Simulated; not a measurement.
**Geometry relaxation, with input and output: ThSi₂**

- system: ThSi₂ (3 atoms in the cell)
- method: DFT PBE, scalar-relativistic, plane waves, PAW, no spin polarisation

The structure was built on a prototype by a generator; it need not be a known phase.

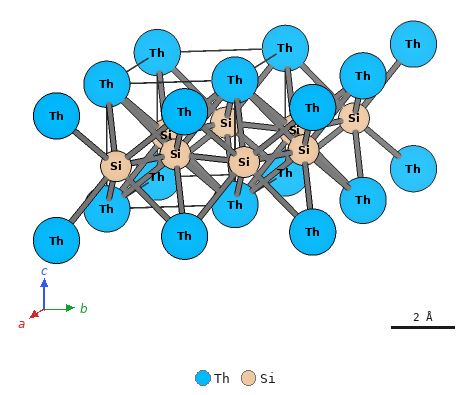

**Figure 1.** The input geometry (ball-and-stick view of the cell of the calculation, repeated 2 × 2 × 1, seen slightly off an axis).

### The input
```yaml
crystal:
  lattice:
    - [4.1312090705, 0.0, 0.0]
    - [-2.0656045353, 3.5777320034, 0.0]
    - [0.0, 0.0, 4.1368934591]
  atoms:
    - { symbol: Th, position: [0.0, 0.0, 0.0] }
    - { symbol: Si, position: [0.3333333333, 0.6666666667, 0.5] }
    - { symbol: Si, position: [0.6666666667, 0.3333333333, 0.5] }
basis:
  ecutwfc: 420
kpoints:
  mp_grid: { grid: [6, 6, 4] }
hamiltonian:
  xc: pbe
scf:
  occupations: { method: gaussian, width: 0.1 }
output:
  forces: true
  stress: true
  eigenvalues: true
relax:
  adjacent_minimum: "off"
  f_tol: 0.03
  max_steps: 40
  cell: { stress_tol: 0.3, fix: [volume] }
```

Machine: 2 threads of Arm Neoverse V1, 24 GiB of memory available, shared host.

Launch command:
```bash
dft run input.yaml --threads 2 --pin off --max-ram 5632MiB --backend cpu --events-out ev --progress --plain --runs-dir out
```

### Output
```
Engine: dft, aarch64-unknown-linux-gnu
Pseudopotentials: kind: paw
Pseudopotential: Th, paw, valence charge 12, recommended cutoff 420 eV (normal), Th.paw
Pseudopotential: Si, paw, valence charge 4, recommended cutoff 420 eV (normal), Si.paw
Functional definition: PBE
  parameter kappa = 0.804
  parameter beta = 0.06672455060314922
  exchange = pbe_x(kappa = kappa, mu = beta*pi^2/3)
  correlation = pbe_c(beta = beta)
Crystal: 3 atoms, lattice volume = 61.145 Å³
Basis set: ecut = 420 eV, 1177 PW (Γ), exchange–correlation on 60×60×60 points (8 copies of the dense FFT grid, shifted against one another)
Bands: 14, of which v1, the nominal top of the filled ones, is band 10 counted from 1 (9 counted from 0)
Symmetry: 24 space group operations
Space group: P6/mmm (ITA 191), of the structure as read, at distance tolerance 3.9e-5 Å
k-points: 21 of 144
Non-local potential: Th, projectors of the file, l = 0: 3, l = 1: 2, l = 2: 2, l = 3: 3
Non-local potential: Si, projectors of the file, l = 0: 2, l = 1: 2, l = 2: 2
PAW form: soft (Blöchl's): semilocal exchange-correlation on the pseudo side does not see the compensation charge
PAW one-centre angular grid: Th, 590 points (default); XC on 64 Gauss nodes
PAW one-centre angular grid: Si, 110 points (default); XC on 64 Gauss nodes
Initial density: superposition of atomic densities (neutral atoms: chi_scale 0, normalization atom), corrected by the library's trained network
Initial wavefunctions: pseudopotential atomic-orbital guess
Functional: x = pbe(κ = 0.804, μ = 0.2195149727645171), c = pbe(β = 0.06672455060314922)
SCF iter   1: F=—  HF=-14507.132076 eV  |F-HF|=—  |Δ(HF+E_count)|=         —  Δρ=3.97e-3  dr2=1.57e-2  ethr=1.77e-3  ⟨swp⟩=5.0  Hψ=1620  notcnv=0
preconditioner: auto → none  [metal: Δε(μ)=0.122 eV  Ē_g=10.293 eV  σ=0.100 eV  W_gap=0.49  n_scr=8 (ndim 8)  ℏωp=20.1 eV  f_vac=0.000  D(μ)=1.15/eV (n_scr^D=8)  sad-step TF]
SCF iter   2: F=—  HF=-14507.129020 eV  |F-HF|=—  |Δ(HF+E_count)|=   3.06e-3  Δρ=2.50e-3  dr2=7.52e-3  ethr=7.86e-5  ⟨swp⟩=1.1  Hψ=464  notcnv=0
SCF iter   3: F=—  HF=-14507.126840 eV  |F-HF|=—  |Δ(HF+E_count)|=   2.18e-3  Δρ=5.52e-4  dr2=4.31e-4  ethr=3.76e-5  ⟨swp⟩=2.0  Hψ=452  notcnv=0
SCF iter   4: F=—  HF=-14507.126736 eV  |F-HF|=—  |Δ(HF+E_count)|=   1.04e-4  Δρ=2.37e-4  dr2=5.08e-5  ethr=2.15e-6  ⟨swp⟩=2.1  Hψ=441  notcnv=0
SCF iter   5: F=—  HF=-14507.126699 eV  |F-HF|=—  |Δ(HF+E_count)|=   3.67e-5  Δρ=8.60e-5  dr2=4.14e-6  ethr=2.54e-7  ⟨swp⟩=2.2  Hψ=456  notcnv=0
SCF iter   6: F=—  HF=-14507.126700 eV  |F-HF|=—  |Δ(HF+E_count)|=   4.94e-7  Δρ=2.01e-5  dr2=1.90e-7  ethr=2.07e-8  ⟨swp⟩=2.6  Hψ=493  notcnv=0
SCF iter   7: F=-14507.126700 eV  HF=-14507.126700 eV  |F-HF|=7.06e-9  |Δ(HF+E_count)|=   5.30e-8  Δρ=6.10e-6  dr2=1.91e-8  ethr=5.00e-10  ⟨swp⟩=5.9  Hψ=1368  notcnv=0
SCF 1 converged in 7 iterations: F = -14507.126700 eV  dr2 = 1.91e-8
  greatest PAW one-centre occupation: 0.978 electrons in one spin orbital (limit 2), on the Th atom at site 0 (counted from 0), in its partial waves of l = 0
relax step   1: F+E_penalty+E_count = -14507.12669973 eV  Δ(F+E_penalty+E_count) = +0.000e0 eV  max|allowed force component| = 1.234e-16 eV/Å  Δτ_max = 0.0000 Å  P = +0.012 GPa  Ω = 61.145 Å³  fix = [volume]  reactions: volume +0.012 GPa  (7 SCF iters, dr2 threshold 1.00e-7 eV, accepted)
Initial density: handed on by an earlier stage of this run
Initial wavefunctions: pseudopotential atomic-orbital guess (no wavefunctions were taken with the density)
iter 1 solved again at ethr=1.03e-7 eV; its pass at ethr=3.10e-3 eV (dr2=2.07e-5 eV) is discarded
SCF iter   1: F=—  HF=-14507.126727 eV  |F-HF|=—  |Δ(HF+E_count)|=         —  Δρ=6.14e-6  dr2=1.92e-8  ethr=1.03e-7  ⟨swp⟩=3.2  Hψ=2624  notcnv=0
preconditioner: auto → none  [metal: Δε(μ)=0.048 eV  Ē_g=10.263 eV  σ=0.100 eV  W_gap=0.26  n_scr=8 (ndim 8)  ℏωp=20.1 eV  f_vac=0.000  D(μ)=1.31/eV (n_scr^D=8)]
SCF iter   2: F=—  HF=-14507.126700 eV  |F-HF|=—  |Δ(HF+E_count)|=   2.75e-5  Δρ=2.87e-6  dr2=2.73e-9  ethr=9.61e-11  ⟨swp⟩=2.6  Hψ=526  notcnv=0
SCF iter   3: F=-14507.126700 eV  HF=-14507.126700 eV  |F-HF|=5.00e-10  |Δ(HF+E_count)|=  7.06e-10  Δρ=1.42e-6  dr2=1.07e-9  ethr=5.40e-12  ⟨swp⟩=6.1  Hψ=1353  notcnv=0
SCF 2 converged in 3 iterations: F = -14507.126700 eV  dr2 = 1.07e-9
relax step   2: F+E_penalty+E_count = -14507.12669973 eV  Δ(F+E_penalty+E_count) = -5.011e-9 eV  max|allowed force component| = 3.701e-17 eV/Å  Δτ_max = 0.0000 Å  P = +0.012 GPa  Ω = 61.145 Å³  fix = [volume]  reactions: volume +0.012 GPa  stress off target by 1.53e-1 GPa on what of the cell is left free  SCF on the basis re-selected at this cell (its energy is not comparable with the rows above)  (3 SCF iters)
```

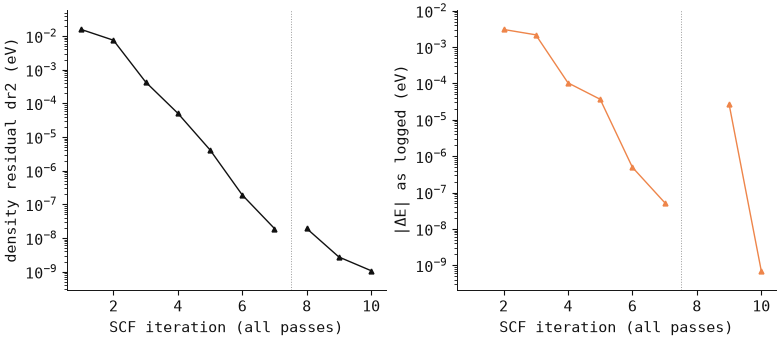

**Figure 2.** Convergence of the self-consistent field: density residual dr2 and size of the energy change against the SCF iteration. The dotted lines part the SCF passes of the relaxation: geometry steps, rejected trials and re-solves on a re-selected basis. The passes take 7 and 3 iterations.

```
basis re-selected at this cell: Δ(F+E_penalty+E_count) = -5.011e-9 eV, ΔP = -0.000 GPa vs the last step (what re-selecting the basis moved, of the pressure what is left beyond the Pulay correction that the steps carried, after the strain that the cell walked since its last selection, with what the two solves' SCF thresholds leave and, on support functions, any second-order correction that the steps lacked; it is no measure of the basis error at this ecutwfc). This SCF's stress stands 1.53e-1 GPa from its target on what of the cell is left free (relax.cell.stress_tol is 3.00e-1 GPa) and its largest allowed force component is 3.70e-17 eV/Å (relax.f_tol is 3.00e-2 eV/Å): within both
SCF converged after 3 iterations
Free energy (F): -14507.126700 eV
Harris-Foulkes:  -14507.126700 eV  (|F-HF|=5.00e-10)
Internal energy: -14507.120142 eV  (E = F + TS)
E sigma→0 (E₀):  -14507.123421 eV
Entropy (-TS):   -0.006558 eV (-2.186 meV/atom)
Fermi energy:    13.168552 eV
--- Per-component energies (eV) ---
  E_band       = 27.487839
  E_kinetic    = 309.947643
  E_local      = -357.632582  (includes V_loc(G=0)·N_el)
  E_nonlocal   = 210.478175
  E_hartree    = 95.192288
  E_xc         = -501.116761
  E_vxc        = -273.728123  (∫ρ·V_xc dr)
  E_paw        = -13074.675674  (= ΣΔE_a)
  E_vpaw       = -51.962233  (= ΣTr[D̂ρ^β])
  E_aug_tail   = 0.000012  (compensation charges beyond the density's cutoff)
  E_ewald      = -1189.313243
  E_smearing   = -0.006558  (= −TS)
  E_closure    = 0.000000  (closes the sum)
  Σ components = -14507.126700   (vs F -14507.126700, Δ=0.00e0)
--- Forces (eV/Å), atoms counted from 1 ---
  atom   1  Th    -0.00000000    -0.00000000     0.00000000
  atom   2  Si    -0.00000000    -0.00000000     0.00000000
  atom   3  Si    -0.00000000     0.00000000     0.00000000
  max |Σ_I F_I| component: 7.40e-17 eV/Å
--- Stress (GPa, compression-positive) ---
       -0.064708       0.000000       0.000000
        0.000000      -0.064708       0.000000
        0.000000       0.000000       0.165138
  P = ⅓ Tr σ = 0.0119 GPa (0.119 kbar)
--- Band table (eV; the first three rows and the last of 21) ---
  k-point 0: bands = ["-26.1636", "-4.1274", "-3.9767", "-3.9767", "1.4522", "9.7044", "9.7044", "11.1582", "11.2059", "11.2115", "13.5515", "13.5515", "14.9660", "14.9660"]
  k-point 1: bands = ["-26.1562", "-4.5176", "-3.9477", "-3.9477", "2.3055", "8.8653", "9.9823", "9.9823", "11.6582", "12.5357", "12.5357", "13.0678", "14.2422", "14.2422"]
  k-point 2: bands = ["-26.1489", "-4.8478", "-3.9182", "-3.9182", "3.3260", "7.3651", "10.3556", "10.3556", "11.8488", "11.8488", "12.6477", "13.4065", "13.4215", "13.4215"]
  k-point 20: bands = ["-26.1197", "-4.4765", "-4.3628", "-4.3628", "4.2242", "4.2242", "9.3443", "10.8885", "10.8885", "14.0066", "14.4773", "14.4773", "15.1904", "15.5736"]
--- Relaxed structure (1 steps of the walk, 1 accepted, 1 SCFs on fresh bases) ---
  F+E_penalty+E_count = -14507.12669973 eV   max|allowed force component| = 3.701e-17 eV/Å   (the final SCF, on the basis selected at the relaxed cell)
  cell:  # Å, volume = 61.1448 Å³
    - [4.131209070501329, 2.8867464382437466e-11, 0.0]
    - [-2.0656045352756647, 3.577732003384415, 0.0]
    - [0.0, 0.0, 4.1368934591]
  atoms:
    - { symbol: Th, position: [0.0, 0.0, 0.0] }
    - { symbol: Si, position: [0.3333333333333333, 0.6666666666666666, 0.5] }
    - { symbol: Si, position: [0.6666666666666666, 0.3333333333333333, 0.5] }
```

### Trajectory as extended XYZ (Å, eV, eV/Å), 2 frames, from step=1 to step=2
```
3
Lattice="4.1312 0.0000 0.0000 -2.0656 3.5777 0.0000 0.0000 0.0000 4.1369" Properties=species:S:1:pos:R:3:forces:R:3 step=1 energy=-14507.12670 pressure_GPa=0.01
Th    0.0000    0.0000    0.0000    0.0000   0.0000   0.0000
Si    0.0000    2.3852    2.0684    0.0000   0.0000   0.0000
Si    2.0656    1.1926    2.0684    0.0000   0.0000   0.0000
3
Lattice="4.1312 0.0000 0.0000 -2.0656 3.5777 0.0000 0.0000 0.0000 4.1369" Properties=species:S:1:pos:R:3:forces:R:3 step=2 energy=-14507.12670 pressure_GPa=0.01
Th    0.0000    0.0000    0.0000    0.0000   0.0000   0.0000
Si    0.0000    2.3852    2.0684    0.0000   0.0000   0.0000
Si    2.0656    1.1926    2.0684    0.0000   0.0000   0.0000
```

### Summary

- outcome: converged
- space group (tolerance 0.01 Å): P6/mmm (191)
- electrons treated: 20
- free energy: −14507.1267 eV
- Fermi energy: 13.169 eV
- gap on the k-point mesh: none (metallic)
- pressure: 0.01 GPa
- final volume: 61.14 Å³
- largest force (length of the vector) at the end: under 0.001 eV/Å
- final cell: a = 4.131 Å, b = 4.131 Å, c = 4.137 Å, α = 90.00°, β = 90.00°, γ = 120.00°
- wall time: 1.7 s (CPU time 3.1 s)
- peak memory: 0.34 GiB

### Notes

Spin–orbit coupling is left out, which matters for Th.
